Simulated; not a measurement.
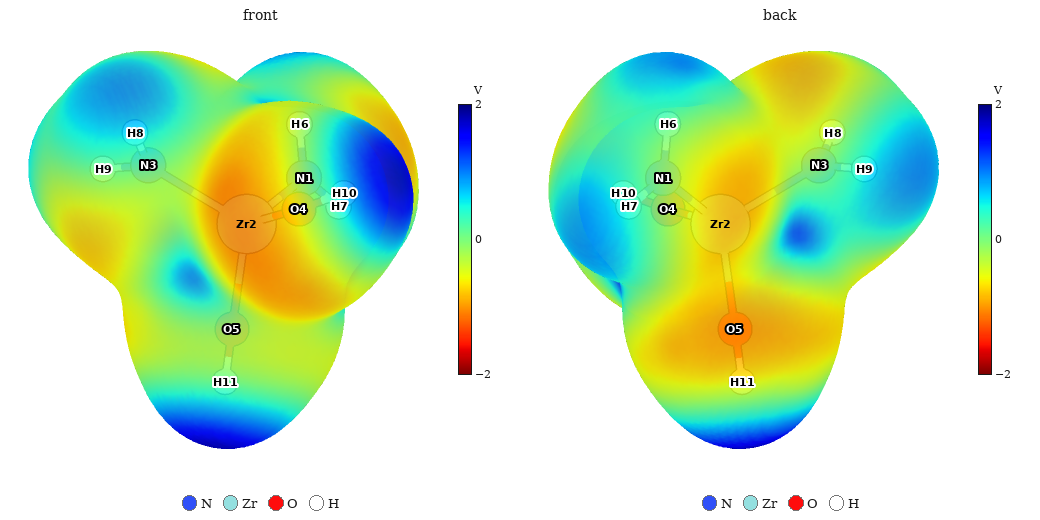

Figure 1: H6N2O2Zr (SMILES [NH2][Zr]([NH2])([OH])[OH]). The electrostatic potential painted on the density surface at 0.001 e/bohr³, seen from the front and from behind; the colour scale runs from red (negative) to blue (positive).

Geometry: PBE0-D4/def2-TZVP; core potentials replace the inner electrons of Zr.

Computed with an electronic-structure code, RKS PBE0-D4/def2-TZVPP.

Input

```
crystal:
  periodic: [false, false, false]
  atoms:
    - {symbol: N, position_ang: [-1.621683, 0.371603, 0.838968]}
    - {symbol: Zr, position_ang: [0.029675, -0.029157, -0.300554]}
    - {symbol: N, position_ang: [1.569164, -0.421596, 0.986713]}
    - {symbol: O, position_ang: [0.603886, 1.524534, -1.314535]}
    - {symbol: O, position_ang: [-0.447518, -1.538347, -1.417890]}
    - {symbol: H, position_ang: [-1.613220, 0.745268, 1.777300]}
    - {symbol: H, position_ang: [-2.576086, 0.161628, 0.581734]}
    - {symbol: H, position_ang: [2.391999, 0.155886, 1.090137]}
    - {symbol: H, position_ang: [1.692592, -1.261656, 1.534762]}
    - {symbol: H, position_ang: [0.414324, 2.412561, -1.605541]}
    - {symbol: H, position_ang: [-0.443133, -2.120705, -2.171094]}
basis:
  gaussian: {orbitals: def2-TZVPP}
hamiltonian: {xc: pbe0, dispersion: d4}
output: {orbitals: {seedname: orbitals}}
```

Launched as:

```sh
dft run in.yaml --threads 4 --pin off --events-out ev --progress --plain --max-ram 10444MiB
```

**Which sites attract a positive test charge, and which a negative one?**

A positive charge is drawn to the negative regions and a negative charge to the positive ones. The most negative region (about −1.1 V) lies over O4, the most positive (about +1.7 V) over H10 and H11. O4 is a likely acceptor of a hydrogen bond.

Time and hardware: a run of the PBE0-D4/def2-TZVPP single point behind this (11 atoms in its input) needed 3.4 s of wall time on 4 threads of Arm Neoverse V1. The host was shared with other jobs. The program was a development build.
